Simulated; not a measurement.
## Geometry relaxation, with input and output: GeSi

The run: geometry relaxation of GeSi (P3m1, 20 atoms in the cell). Method and program: DFT PBE, scalar-relativistic, plane waves, PAW.

The structure was built on a prototype by a generator; it need not be a known phase. The run did not end well. It belongs to a series of runs on one base structure; here: stacking ABABABCBCB.

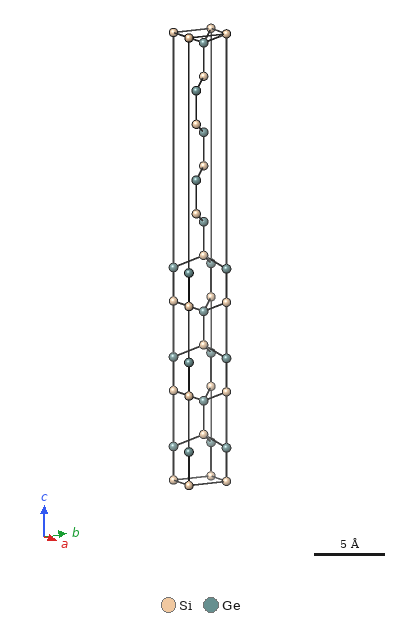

*The starting structure (ball-and-stick view of the cell of the calculation, seen slightly off an axis).*

Near neighbours in the crystal (not all of them lie inside the picture): Si has 4 Ge at 2.42 to 2.44 Å; Ge has 4 Si at 2.42 to 2.44 Å.

Input:
```yaml
crystal:
  lattice:
    - [3.9430709776, 0.0, 0.0]
    - [-1.9715354888, 3.4147996355, 0.0]
    - [0.0, 0.0, 32.5574086358]
  atoms:
    - { symbol: Si, position: [0.0, 0.0, 0.0] }
    - { symbol: Ge, position: [0.0, 0.0, 0.075] }
    - { symbol: Si, position: [0.3333333333, 0.6666666667, 0.1] }
    - { symbol: Ge, position: [0.3333333333, 0.6666666667, 0.175] }
    - { symbol: Si, position: [0.0, 0.0, 0.2] }
    - { symbol: Ge, position: [0.0, 0.0, 0.275] }
    - { symbol: Si, position: [0.3333333333, 0.6666666667, 0.3] }
    - { symbol: Ge, position: [0.3333333333, 0.6666666667, 0.375] }
    - { symbol: Si, position: [0.0, 0.0, 0.4] }
    - { symbol: Ge, position: [0.0, 0.0, 0.475] }
    - { symbol: Si, position: [0.3333333333, 0.6666666667, 0.5] }
    - { symbol: Ge, position: [0.3333333333, 0.6666666667, 0.575] }
    - { symbol: Si, position: [0.6666666667, 0.3333333333, 0.6] }
    - { symbol: Ge, position: [0.6666666667, 0.3333333333, 0.675] }
    - { symbol: Si, position: [0.3333333333, 0.6666666667, 0.7] }
    - { symbol: Ge, position: [0.3333333333, 0.6666666667, 0.775] }
    - { symbol: Si, position: [0.6666666667, 0.3333333333, 0.8] }
    - { symbol: Ge, position: [0.6666666667, 0.3333333333, 0.875] }
    - { symbol: Si, position: [0.3333333333, 0.6666666667, 0.9] }
    - { symbol: Ge, position: [0.3333333333, 0.6666666667, 0.975] }
basis:
  ecutwfc: 420
kpoints:
  mp_grid: { grid: [12, 12, 2] }
hamiltonian:
  xc: pbe
scf:
  occupations: { method: gaussian, width: 0.02 }
output:
  forces: true
  stress: true
  eigenvalues: true
  populations: true
relax:
  adjacent_minimum: "off"
  f_tol: 0.01
  max_steps: 45
  cell: { stress_tol: 0.05 }
```

Machine: 1 thread of Arm Neoverse V2, 112 GiB of memory available, shared host.

Run as:
```bash
dft run input.yaml --threads 1 --pin off --max-ram 2560MiB --backend cpu --events-out ev --progress --plain --runs-dir out
```

What the program printed:
```
Engine: dft, aarch64-unknown-linux-gnu
Pseudopotentials: kind: paw
Pseudopotential: Si, paw, valence charge 4, recommended cutoff 420 eV (normal), Si.paw
Pseudopotential: Ge, paw, valence charge 14, recommended cutoff 420 eV (normal), Ge.paw
Functional definition: PBE
  parameter kappa = 0.804
  parameter beta = 0.06672455060314922
  exchange = pbe_x(kappa = kappa, mu = beta*pi^2/3)
  correlation = pbe_c(beta = beta)
Crystal: 20 atoms, lattice volume = 438.379 Å³
Basis set: ecut = 420 eV, 8689 PW (Γ), exchange–correlation on 54×54×450 points (8 copies of the dense FFT grid, shifted against one another)
Bands: 110, of which v1, the nominal top of the filled ones, is band 90 counted from 1 (89 counted from 0)
Symmetry: 6 space group operations
Space group: P3m1 (ITA 156), of the structure as read, at distance tolerance 7.6e-5 Å
k-points: 38 of 288 (time reversal used)
Non-local potential: Si, projectors of the file, l = 0: 2, l = 1: 2, l = 2: 2
Non-local potential: Ge, projectors of the file, l = 0: 2, l = 1: 2, l = 2: 3, l = 3: 1
PAW form: soft (Blöchl's): semilocal exchange-correlation on the pseudo side does not see the compensation charge
PAW one-centre angular grid: Si, 110 points (default); XC on 64 Gauss nodes
PAW one-centre angular grid: Ge, 590 points (default); XC on 64 Gauss nodes
Initial density: superposition of atomic densities (neutral atoms: chi_scale 0, normalization atom), corrected by the library's trained network
Initial wavefunctions: pseudopotential atomic-orbital guess
Functional: x = pbe(κ = 0.804, μ = 0.2195149727645171), c = pbe(β = 0.06672455060314922)
SCF iter   1: F=—  HF=-49307.226540 eV  |F-HF|=—  |Δ(HF+E_count)|=         —  Δρ=1.23e-3  dr2=9.29e-3  ethr=1.77e-3  ⟨swp⟩=6.1  Hψ=16070  notcnv=0  defer=52
preconditioner: auto → Resta (q_TF=auto, 2.352 Å⁻¹)  ε∞=5.0  [insulator: Δε(μ)=0.469 eV  Ē_g=7.948 eV  σ=0.020 eV  W_gap=1.00  n_scr=114 (ndim 8)  ℏωp=15.9 eV  f_vac=0.015  D(μ)=0.00/eV (n_scr^D=0)  ε∞_Penn≈5.0]
SCF iter   2: F=—  HF=-49307.221495 eV  |F-HF|=—  |Δ(HF+E_count)|=   5.04e-3  Δρ=9.27e-4  dr2=3.85e-3  ethr=5.16e-6  ⟨swp⟩=2.0  Hψ=8299  notcnv=0  defer=365
SCF iter   3: F=—  HF=-49307.221080 eV  |F-HF|=—  |Δ(HF+E_count)|=   4.16e-4  Δρ=3.79e-4  dr2=8.32e-4  ethr=2.14e-6  ⟨swp⟩=2.0  Hψ=7083  notcnv=0  defer=365
Error: SIGTERM received: cancelled by the caller after 3 completed SCF iterations
```

Outcome:

```tsv
quantity	value
outcome	stopped at the time limit
space group (tolerance 0.01 Å)	P3m1 (156)
wall time	76 s
peak memory	1.4 GiB
```

The run was cut off by its time limit, so the output is incomplete.
